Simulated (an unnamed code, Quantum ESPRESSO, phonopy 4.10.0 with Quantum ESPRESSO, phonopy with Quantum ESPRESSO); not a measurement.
# SbP (F-43m): converging finite-displacement phonons

Wanted: convergence of finite-displacement phonons of SbP (F-43m).

Method: DFT PBE, scalar-relativistic, plane waves, SSSP efficiency pseudopotentials (first level), in Quantum ESPRESSO 7.5.

The structure was built from a prototype and need not be the compound's stable phase.

**1. Set-up**

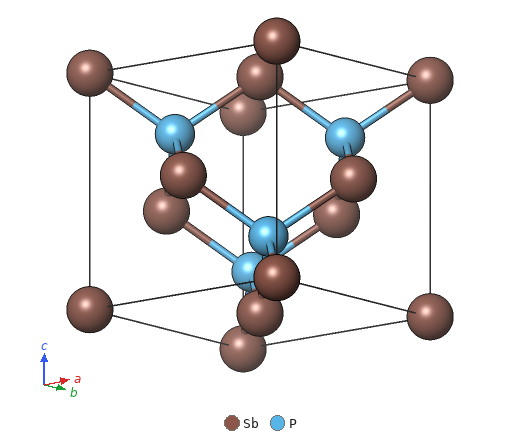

Start, viewed from a free direction; antimony brown, phosphorus blue. This picture shows the conventional cell, with its axes. Bonds to atoms that aren't drawn are left out. Some periodic images of atoms are drawn too.

Structure file:

```cif
data_structure
_symmetry_space_group_name_H-M 'F-43m'
_symmetry_Int_Tables_number 216
_cell_length_a 5.9698
_cell_length_b 5.9698
_cell_length_c 5.9698
_cell_angle_alpha 90.000
_cell_angle_beta 90.000
_cell_angle_gamma 90.000
_cell_volume 212.75
loop_
_atom_site_label
_atom_site_type_symbol
_atom_site_symmetry_multiplicity
_atom_site_Wyckoff_symbol
_atom_site_fract_x
_atom_site_fract_y
_atom_site_fract_z
_atom_site_occupancy
Sb1 Sb 4 a 0.00000 0.00000 0.00000 1
P1 P 4 d 0.25000 0.25000 0.75000 1
```

**2. A probe with smearing**

A cheap run with smearing and empty bands tells whether the crystal has a gap, which sets the smearing width and the k meshes later on.

This step: DFT PBE, scalar-relativistic, plane waves, PAW; PAW set soft_1 (unnamed code).

Input file input.yaml:

```yaml
crystal:
  lattice:
    - [0.0, 2.9849, 2.9849]
    - [2.9849, 0.0, 2.9849]
    - [2.9849, 2.9849, 0.0]
  atoms:
    - { symbol: Sb, position: [0.0, 0.0, 0.0] }
    - { symbol: P, position: [0.25, 0.25, 0.25] }
kpoints:
  mp_grid: { grid: [6, 6, 6] }
hamiltonian:
  xc: pbe
  pseudopotentials: { kind: paw, paw: { folder: soft_1 } }
scf:
  occupations: { method: gaussian, width: 0.1 }
output:
  forces: true
  stress: true
  eigenvalues: true
```

Launch:

```sh
$ dft run input.yaml --threads 4 --pin off --max-ram 9216MiB --backend cpu --events-out ev --progress --plain --runs-dir out
```

Numbers of over 12 decimals in the logs are rounded to 6 here.

What it wrote:

```text
Engine: dft, aarch64-unknown-linux-gnu
Pseudopotentials: kind: paw
Pseudopotential: Sb, paw, valence charge 15, recommended cutoff 420 eV (normal), soft_1/Sb.paw
Pseudopotential: P, paw, valence charge 5, recommended cutoff 420 eV (normal), soft_1/P.paw
Functional definition: PBE
  parameter kappa = 0.804
  parameter beta = 0.066725
  exchange = pbe_x(kappa = kappa, mu = beta*pi^2/3)
  correlation = pbe_c(beta = beta)
Crystal: 2 atoms, lattice volume = 53.189 Å³
Basis set: ecut = 420 eV, 1037 PW (Γ), exchange–correlation on 60×60×60 points (8 copies of the dense FFT grid, shifted against one another)
Bands: 14, of which v1, the nominal top of the filled ones, is band 10 counted from 1 (9 counted from 0)
Symmetry: 24 space group operations
Space group: F-43m (ITA 216), of the structure as read, at distance tolerance 3.8e-5 Å
k-points: 16 of 216 (time reversal used)
[...]
E_aug_tail   = 0.000134  (compensation charges beyond the density's cutoff)
  E_ewald      = -1527.457885
  E_smearing   = -0.010857  (= −TS)
  E_closure    = -0.000000  (closes the sum)
  Σ components = -7239.061126   (vs F -7239.061126, Δ=0.00e0)
--- Forces (eV/Å), atoms counted from 1 ---
  atom   1  Sb    -0.00000000     0.00000000     0.00000000
  atom   2  P      0.00000000    -0.00000000    -0.00000000
  max |Σ_I F_I| component: 4.44e-16 eV/Å
--- Stress (GPa, compression-positive) ---
       10.629288       0.000000      -0.000000
       -0.000000      10.629288       0.000000
       -0.000000       0.000000      10.629288
  P = ⅓ Tr σ = 10.6293 GPa (106.293 kbar)
--- Band table (eV; the first three rows and the last of 16) ---
  k-point 0: bands = [... 6 lower, 4.4772, 5.8881, 5.8881, 5.8881, 8.8552, 8.8552, 8.8552, 13.3716]
  k-point 1: bands = [... 6 lower, 2.6443, 5.5484, 5.5484, 6.5077, 9.3501, 9.3501, 9.6544, 14.4545]
  k-point 2: bands = [... 6 lower, 0.4057, 5.0668, 5.0668, 6.2602, 9.9210, 9.9210, 11.8461, 14.6721]
  k-point 15: bands = [... 6 lower, -1.8220, 3.2556, 3.3040, 8.8542, 8.8722, 11.9003, 12.3547, 15.0896]
[key lines of the parts left out:]
SCF converged after 6 iterations
Free energy (F): -7239.061126 eV
Fermi energy:    8.715748 eV
```

The job ended after 0.91 s (4 threads of Arm Neoverse V2, shared host; peak memory 0.29 GiB; 1.7 s of CPU time).

Worked out from the results:

* pressure: 10.63 GPa
* volume per atom: 26.59 Å³
* gap on the k-mesh: 0 eV

No gap opens on this mesh, so smearing is kept; the start stands at 11 GPa.

**3. The level's own cell, Quantum ESPRESSO PBE**

A level has its own equilibrium cell, which is sought here. Plane waves with SSSP efficiency potentials: the basis doesn't move with the atoms and converges with the cutoff.

This step: DFT PBE, scalar-relativistic, plane waves, SSSP efficiency pseudopotentials (Quantum ESPRESSO 7.5).

Input file relax.py:

```python
import os
import numpy as np
from ase.io import read, write
from ase.calculators.espresso import Espresso, EspressoProfile
from ase.constraints import FixSymmetry
from ase.optimize import BFGS
from ase.filters import FrechetCellFilter

def calculator(label):
    return Espresso(profile=EspressoProfile(command='mpirun -n 4 pw.x -nk 4', pseudo_dir=os.path.abspath('pseudo')), directory=label,
                    pseudopotentials={'Sb': 'Sb.upf', 'P': 'P.upf'}, kpts=(12, 12, 12),
                    input_data=dict(ecutwfc=61.0, ecutrho=488.0, occupations='smearing', smearing='fd', degauss=0.00735, conv_thr=1e-10,
                                    mixing_beta=0.7, electron_maxstep=200, tprnfor=True, tstress=True, disk_io='none'))

atoms = read('POSCAR')
atoms.set_constraint(FixSymmetry(atoms, symprec=1e-3))
atoms.calc = calculator('relax')
opt = BFGS(FrechetCellFilter(atoms), trajectory='relax.traj')
if not opt.run(fmax=0.002, steps=80):
    raise RuntimeError('relaxation not converged')
print('cell', atoms.cell.cellpar().round(4), 'volume per atom', round(atoms.get_volume() / len(atoms), 4))
```

Input file POSCAR:

```
Sb P 
 1.0000000000000000
     0.0000000000000000    2.9849000000000001    2.9849000000000001
     2.9849000000000001    0.0000000000000000    2.9849000000000001
     2.9849000000000001    2.9849000000000001    0.0000000000000000
 Sb  P  
   1   1
Direct
  0.0000000000000000  0.0000000000000000 -0.0000000000000000
  0.2500000000000000  0.2500000000000000  0.2500000000000000
```

Launch:

```sh
$ python relax.py
```

What it wrote:

```text
[clock times left out]
Step          Energy          fmax
BFGS:    0    -2706.383954        1.548699
BFGS:    1    -2706.475402        1.200169
BFGS:    2    -2706.626202        0.145053
BFGS:    3    -2706.628889        0.015810
BFGS:    4    -2706.628940        0.000259
cell [ 4.4601  4.4601  4.4601 60.     60.     60.    ] volume per atom 31.3682
```

Step by step:

| step | energy less that of the first step (eV) | volume (Å³) |
| --- | --- | --- |
| 1 | 0.0000 | 53.19 |
| 2 | -0.0914 | 54.98 |
| 3 | -0.2422 | 61.64 |
| 4 | -0.2449 | 62.62 |
| 5 | -0.2450 | 62.74 |

| conventional cell, symmetrised | before | after | change |
| --- | --- | --- | --- |
| a (Å) | 5.970 | 6.308 | +5.7 % |
| b (Å) | 5.970 | 6.308 | +5.7 % |
| c (Å) | 5.970 | 6.308 | +5.7 % |
| volume (Å³/atom) | 26.59 | 31.37 | +18.0 % |

Final coordinates:

```xyz
2
Lattice="0.0000 3.1538 3.1538 3.1538 0.0000 3.1538 3.1538 3.1538 0.0000" Properties=species:S:1:pos:R:3 pbc="T T T"
Sb    0.0000    0.0000    0.0000
P     1.5769    1.5769    1.5769
```

Worked out from the results:

| Property | Result |
| --- | --- |
| volume per atom | 31.37 Å³ |

The cutoff is raised for this step, since the stress converges more slowly than the forces and a low one would shrink the cell.

**4. Displaced cells, k mesh 16×16×16**

At the zone centre all cells move alike, so single atoms of the unit cell are moved, by 0.02 Å along the few directions that symmetry leaves unlike.

Input file forces.py:

```python
import os
import numpy as np
from ase.io import read, write
from ase.calculators.espresso import Espresso, EspressoProfile
from glob import glob

def calculator(label):
    return Espresso(profile=EspressoProfile(command='mpirun -n 4 pw.x -nk 4', pseudo_dir=os.path.abspath('pseudo')), directory=label,
                    pseudopotentials={'Sb': 'Sb.upf', 'P': 'P.upf'}, kpts=(16, 16, 16),
                    input_data=dict(ecutwfc=45.0, ecutrho=360.0, occupations='smearing', smearing='fd', degauss=0.00735, conv_thr=1e-10,
                                    mixing_beta=0.7, electron_maxstep=200, tprnfor=True, tstress=False, disk_io='none'))

forces = []
for name in sorted(glob('POSCAR-*')):
    atoms = read(name, format='vasp')
    atoms.calc = calculator(name.replace('POSCAR', 'disp'))
    forces.append(atoms.get_forces())
    print(name, 'energy', round(atoms.get_potential_energy(), 6), 'eV  largest force', round(float(abs(forces[-1]).max()), 5), 'eV/A', flush=True)
np.save('forces.npy', np.array(forces))
```

Input file POSCAR:

```
Sb P 
 1.0000000000000000
     0.0000000000000000    3.1537696999999985    3.1537696999999980
     3.1537696999999989    0.0000000000000000    3.1537696999999993
     3.1537696999999989    3.1537697000000002    0.0000000000000000
 Sb  P  
   1   1
Direct
  0.0000000000000000  0.0000000000000000  0.0000000000000000
  0.2500000000000000  0.2500000000000000  0.2500000000000000
```

Input file displace.py:

```python
import phonopy
from phonopy.interface.calculator import read_crystal_structure, write_supercells_with_displacements

cell, info = read_crystal_structure('POSCAR', interface_mode='vasp')
ph = phonopy.Phonopy(cell, supercell_matrix=[1, 1, 1], primitive_matrix='P')
ph.generate_displacements(distance=0.02)
write_supercells_with_displacements('vasp', ph.supercell, ph.supercells_with_displacements)
ph.save('phonopy_disp.yaml')
print(len(ph.supercells_with_displacements), 'displaced supercells of', len(ph.supercell), 'atoms')
```

Launch:

```sh
$ python displace.py
$ python forces.py
```

What it wrote:

```text
POSCAR-001 energy -2706.615277 eV  largest force 0.05097 eV/A
POSCAR-002 energy -2706.615277 eV  largest force 0.05097 eV/A
```

The largest force component is 0.051 eV/Å. The forces are taken at 45 Ry, well under the cutoff of the relaxation, so they carry a larger basis error.

**5. Force constants by phonopy, k mesh 16×16×16**

Forces over shifts give the constants, symmetry fills in the rest, and the drift of the forces is removed so that the acoustic modes vanish at Γ.

Input file phonons.py:

```python
import numpy as np
import phonopy

ph = phonopy.load('phonopy_disp.yaml', produce_fc=False, is_nac=False)
f = np.load('forces.npy')
ph.forces = f - f.mean(axis=1, keepdims=True)
ph.produce_force_constants()
ph.symmetrize_force_constants()
ph.run_qpoints([[0, 0, 0]])
print('THz', np.round(ph.qpoints.frequencies[0], 3))
ph.set_irreps([0, 0, 0], degeneracy_tolerance=0.05)
ph.show_irreps()
```

Launch:

```sh
$ python phonons.py
```

What it wrote:

```text
THz [-0.    -0.     0.     5.973  5.973  5.973]

-------------------------------
  Irreducible representations
-------------------------------
q-point: [0. 0. 0.]
Point group: -43m
Point group at q-point: -43m

Original rotation matrices:

     1         2         3         4         5         6
 --------  --------  --------  --------  --------  --------
  1  0  0   0  1  0   0  0  1  -1 -1 -1  -1 -1 -1   1  0  0
  0  1  0   0  0  1  -1 -1 -1   1  0  0   0  0  1  -1 -1 -1
  0  0  1  -1 -1 -1   1  0  0   0  1  0   0  1  0   0  0  1

     7         8         9        10        11        12
 --------  --------  --------  --------  --------  --------
  0  1  0   0  0  1  -1 -1 -1   1  0  0   0  1  0   0  0  1
  1  0  0   0  1  0   1  0  0   0  1  0   0  0  1  -1 -1 -1
 -1 -1 -1   1  0  0   0  0  1  -1 -1 -1   1  0  0   0  1  0

    13        14        15        16        17        18
 --------  --------  --------  --------  --------  --------
  1  0  0   0  1  0   0  0  1  -1 -1 -1   0  1  0   0  0  1
 -1 -1 -1   1  0  0   0  1  0   0  0  1  -1 -1 -1   1  0  0
  0  1  0   0  0  1  -1 -1 -1   1  0  0   0  0  1  -1 -1 -1

    19        20        21        22        23        24
 --------  --------  --------  --------  --------  --------
 -1 -1 -1   1  0  0   0  0  1  -1 -1 -1   1  0  0   0  1  0
  0  1  0   0  0  1   1  0  0   0  1  0   0  0  1  -1 -1 -1
  1  0  0   0  1  0   0  1  0   0  0  1  -1 -1 -1   1  0  0

Transformation matrix:

 0.000  0.500  0.500
-0.500 -0.500  0.000
 0.500  0.000  0.500

Rotation matrices after transformation matrix:

     E        S4        C2        S4        C2        sgd
 --------  --------  --------  --------  --------  --------
  1  0  0   0  1  0  -1  0  0   0 -1  0   1  0  0   0  1  0
  0  1  0  -1  0  0   0 -1  0   1  0  0   0 -1  0   1  0  0
  0  0  1   0  0 -1   0  0  1   0  0 -1   0  0 -1   0  0  1

    C2        sgd       C3        sgd       C3        S4
 --------  --------  --------  --------  --------  --------
 -1  0  0   0 -1  0   0  0  1   0  0 -1   0  0  1   0  0 -1
  0  1  0  -1  0  0   1  0  0   0  1  0  -1  0  0   0 -1  0
  0  0 -1   0  0  1   0  1  0  -1  0  0   0 -1  0   1  0  0

    C3        sgd       C3        S4        C3        S4
 --------  --------  --------  --------  --------  --------
  0  0 -1   0  0  1   0  0 -1   0  0  1   0  1  0  -1  0  0
  1  0  0   0  1  0  -1  0  0   0 -1  0   0  0  1   0  0 -1
  0 -1  0   1  0  0   0  1  0  -1  0  0   1  0  0   0  1  0

    C3        sgd       C3        sgd       C3        S4
 --------  --------  --------  --------  --------  --------
  0 -1  0   1  0  0   0 -1  0   1  0  0   0  1  0  -1  0  0
  0  0  1   0  0 -1   0  0 -1   0  0  1   0  0 -1   0  0  1
 -1  0  0   0 -1  0   1  0  0   0  1  0  -1  0  0   0 -1  0

Character table:

  1 (  -0.000): T2
    ( 3,   0.0) ( 1, 180.0) ( 1, 180.0) ( 1, 180.0) ( 1, 180.0) ( 1,   0.0)
    ( 1, 180.0) ( 1,   0.0) ( 0,   0.0) ( 1,   0.0) ( 0,   0.0) ( 1, 180.0)
    ( 0,   0.0) ( 1,   0.0) ( 0,   0.0) ( 1, 180.0) ( 0,   0.0) ( 1, 180.0)
    ( 0,   0.0) ( 1,   0.0) ( 0,   0.0) ( 1,   0.0) ( 0,   0.0) ( 1, 180.0)

  4 (   5.973): T2
    ( 3,   0.0) ( 1, 180.0) ( 1, 180.0) ( 1, 180.0) ( 1, 180.0) ( 1,   0.0)
    ( 1, 180.0) ( 1,   0.0) ( 0,   0.0) ( 1,   0.0) ( 0,   0.0) ( 1, 180.0)
    ( 0,   0.0) ( 1,   0.0) ( 0,   0.0) ( 1, 180.0) ( 0,   0.0) ( 1, 180.0)
    ( 0,   0.0) ( 1,   0.0) ( 0,   0.0) ( 1,   0.0) ( 0,   0.0) ( 1, 180.0)
```

Numbers from this step:

```
highest optical zone-centre mode (no LO-TO term) : 199.2 cm⁻¹
lowest optical zone-centre mode                  : 199.2 cm⁻¹
```

No LO-TO term; unit eigenvectors of the mass-weighted matrix. The modes at Γ (shares of kinetic energy by element, %):

| mode | frequency (cm⁻¹) | symmetry | Sb % | P % |
| --- | --- | --- | --- | --- |
| 1 | 0.0 | T2 | 80 | 20 |
| 2 | 0.0 | T2 | 80 | 20 |
| 3 | 0.0 | T2 | 80 | 20 |
| 4 | 199.2 | T2 | 20 | 80 |
| 5 | 199.2 | T2 | 20 | 80 |
| 6 | 199.2 | T2 | 20 | 80 |

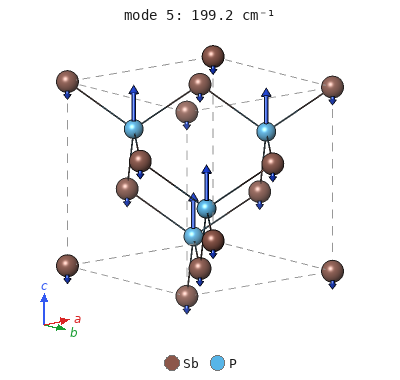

Displacement patterns of mode 5 at Γ; arrows are exaggerated. Bonds to atoms that aren't drawn are left out. Some periodic images of atoms are drawn too.

The lowest optical mode at Γ lies at 199 cm⁻¹.

**6. Displaced cells, k mesh 4×4×4**

Forces are sums over the zone, so the k mesh is scanned at a fixed cell.

forces.py, as its differences from that of step 4:

```diff
@@ -8,3 +8,3 @@
     return Espresso(profile=EspressoProfile(command='mpirun -n 4 pw.x -nk 4', pseudo_dir=os.path.abspath('pseudo')), directory=label,
-                    pseudopotentials={'Sb': 'Sb.upf', 'P': 'P.upf'}, kpts=(16, 16, 16),
+                    pseudopotentials={'Sb': 'Sb.upf', 'P': 'P.upf'}, kpts=(4, 4, 4),
                     input_data=dict(ecutwfc=45.0, ecutrho=360.0, occupations='smearing', smearing='fd', degauss=0.00735, conv_thr=1e-10,
```

POSCAR is that of step 4.

displace.py is that of step 4.

Launch:

```sh
$ python displace.py
$ python forces.py
```

What it wrote:

```text
POSCAR-001 energy -2706.785115 eV  largest force 0.05957 eV/A
POSCAR-002 energy -2706.785114 eV  largest force 0.05957 eV/A
```

The largest force component is 0.060 eV/Å.

**7. Force constants by phonopy, k mesh 4×4×4**

phonons.py is that of step 5.

Launch:

```sh
$ python phonons.py
```

What it wrote:

```text
THz [-0.    -0.    -0.     6.457  6.457  6.457]

-------------------------------
  Irreducible representations
-------------------------------
q-point: [0. 0. 0.]
Point group: -43m
Point group at q-point: -43m

Original rotation matrices:

     1         2         3         4         5         6
 --------  --------  --------  --------  --------  --------
  1  0  0   0  1  0   0  0  1  -1 -1 -1  -1 -1 -1   1  0  0
  0  1  0   0  0  1  -1 -1 -1   1  0  0   0  0  1  -1 -1 -1
  0  0  1  -1 -1 -1   1  0  0   0  1  0   0  1  0   0  0  1

     7         8         9        10        11        12
 --------  --------  --------  --------  --------  --------
[...]
13        14        15        16        17        18
 --------  --------  --------  --------  --------  --------
[...]
19        20        21        22        23        24
[...]
Transformation matrix:

 0.000  0.500  0.500
-0.500 -0.500  0.000
 0.500  0.000  0.500

Rotation matrices after transformation matrix:

     E        S4        C2        S4        C2        sgd
[...]
C2        sgd       C3        sgd       C3        S4
[...]
C3        sgd       C3        S4        C3        S4
 --------  --------  --------  --------  --------  --------
[...]
C3        sgd       C3        sgd       C3        S4
 --------  --------  --------  --------  --------  --------
[...]
0  0  1   0  0 -1   0  0 -1   0  0  1   0  0 -1   0  0  1
 -1  0  0   0 -1  0   1  0  0   0  1  0  -1  0  0   0 -1  0

Character table:

  1 (  -0.000): T2
    ( 3,   0.0) ( 1, 180.0) ( 1, 180.0) ( 1, 180.0) ( 1, 180.0) ( 1,   0.0)
    ( 1, 180.0) ( 1,   0.0) ( 0,   0.0) ( 1,   0.0) ( 0,   0.0) ( 1, 180.0)
    ( 0,   0.0) ( 1,   0.0) ( 0,   0.0) ( 1, 180.0) ( 0,   0.0) ( 1, 180.0)
[...]
4 (   6.457): T2
[...]
( 0,   0.0) ( 1,   0.0) ( 0,   0.0) ( 1, 180.0) ( 0,   0.0) ( 1, 180.0)
    ( 0,   0.0) ( 1,   0.0) ( 0,   0.0) ( 1,   0.0) ( 0,   0.0) ( 1, 180.0)
```

The highest optical mode goes from 199 cm⁻¹ in the first run to 215 cm⁻¹ in the same cell.

**8. The two compared: Quantum ESPRESSO PBE SSSP efficiency 45 (own cell), k 16x16x16 and Quantum ESPRESSO PBE SSSP efficiency 45, k 4x4x4**

Both runs label their modes, so like is set beside like.

Worked out from the results:

* root-mean-square difference: 16.14 cm⁻¹
* largest difference: 16.14 cm⁻¹

Optical modes, paired by symmetry label. Frequencies side by side, by row:

| q (reciprocal lattice) | mode | Quantum ESPRESSO PBE SSSP efficiency 45 (own cell), k 16x16x16 (cm⁻¹) | Quantum ESPRESSO PBE SSSP efficiency 45, k 4x4x4 (cm⁻¹) |
| --- | --- | --- | --- |
| 0 0 0 | 4 | 199.2 | 215.4 |
| 0 0 0 | 5 | 199.2 | 215.4 |
| 0 0 0 | 6 | 199.2 | 215.4 |

The largest difference on the solved modes is 16.1 cm⁻¹, 8.1 % of the first level's highest frequency, on a mode that goes from 199 to 215 cm⁻¹.

**9. Forces on displaced atoms, k mesh 6×6×6**

forces.py, as its differences from that of step 6:

```diff
@@ -8,3 +8,3 @@
     return Espresso(profile=EspressoProfile(command='mpirun -n 4 pw.x -nk 4', pseudo_dir=os.path.abspath('pseudo')), directory=label,
-                    pseudopotentials={'Sb': 'Sb.upf', 'P': 'P.upf'}, kpts=(4, 4, 4),
+                    pseudopotentials={'Sb': 'Sb.upf', 'P': 'P.upf'}, kpts=(6, 6, 6),
                     input_data=dict(ecutwfc=45.0, ecutrho=360.0, occupations='smearing', smearing='fd', degauss=0.00735, conv_thr=1e-10,
```

POSCAR is that of step 6.

displace.py is that of step 6.

Launch:

```sh
$ python displace.py
$ python forces.py
```

What it wrote:

```text
POSCAR-001 energy -2706.597414 eV  largest force 0.05698 eV/A
POSCAR-002 energy -2706.597414 eV  largest force 0.05695 eV/A
```

The largest force component is 0.057 eV/Å.

**10. From forces to phonons, k mesh 6×6×6**

phonons.py is that of step 7.

Launch:

```sh
$ python phonons.py
```

What it wrote:

```text
THz [-0.     0.     0.     6.314  6.314  6.314]

-------------------------------
  Irreducible representations
-------------------------------
q-point: [0. 0. 0.]
Point group: -43m
Point group at q-point: -43m

Original rotation matrices:

     1         2         3         4         5         6
 --------  --------  --------  --------  --------  --------
  1  0  0   0  1  0   0  0  1  -1 -1 -1  -1 -1 -1   1  0  0
  0  1  0   0  0  1  -1 -1 -1   1  0  0   0  0  1  -1 -1 -1
  0  0  1  -1 -1 -1   1  0  0   0  1  0   0  1  0   0  0  1

     7         8         9        10        11        12
 --------  --------  --------  --------  --------  --------
[...]
13        14        15        16        17        18
 --------  --------  --------  --------  --------  --------
[...]
19        20        21        22        23        24
[...]
Transformation matrix:

 0.000  0.500  0.500
-0.500 -0.500  0.000
 0.500  0.000  0.500

Rotation matrices after transformation matrix:

     E        S4        C2        S4        C2        sgd
[...]
C2        sgd       C3        sgd       C3        S4
[...]
C3        sgd       C3        S4        C3        S4
 --------  --------  --------  --------  --------  --------
[...]
C3        sgd       C3        sgd       C3        S4
 --------  --------  --------  --------  --------  --------
[...]
0  0  1   0  0 -1   0  0 -1   0  0  1   0  0 -1   0  0  1
 -1  0  0   0 -1  0   1  0  0   0  1  0  -1  0  0   0 -1  0

Character table:

  1 (  -0.000): T2
    ( 3,   0.0) ( 1, 180.0) ( 1, 180.0) ( 1, 180.0) ( 1, 180.0) ( 1,   0.0)
    ( 1, 180.0) ( 1,   0.0) ( 0,   0.0) ( 1,   0.0) ( 0,   0.0) ( 1, 180.0)
    ( 0,   0.0) ( 1,   0.0) ( 0,   0.0) ( 1, 180.0) ( 0,   0.0) ( 1, 180.0)
[...]
4 (   6.314): T2
[...]
( 0,   0.0) ( 1,   0.0) ( 0,   0.0) ( 1, 180.0) ( 0,   0.0) ( 1, 180.0)
    ( 0,   0.0) ( 1,   0.0) ( 0,   0.0) ( 1,   0.0) ( 0,   0.0) ( 1, 180.0)
```

The highest optical mode goes from 199 cm⁻¹ in the first run to 211 cm⁻¹ in the same cell.

[end of part 1 of 2]

[Host names and launcher messages were left out of these logs when they were recorded.]

[Logs are printed without paths, hosts, clocks, repeated set-up lines and the standing remarks that a program may print on its own settings, such as how far it seeks lower states.]

[Hosts, paths, dates, database ids (printed as entryN), source tags and the programs' standing remarks are cut or masked in the printed files.]
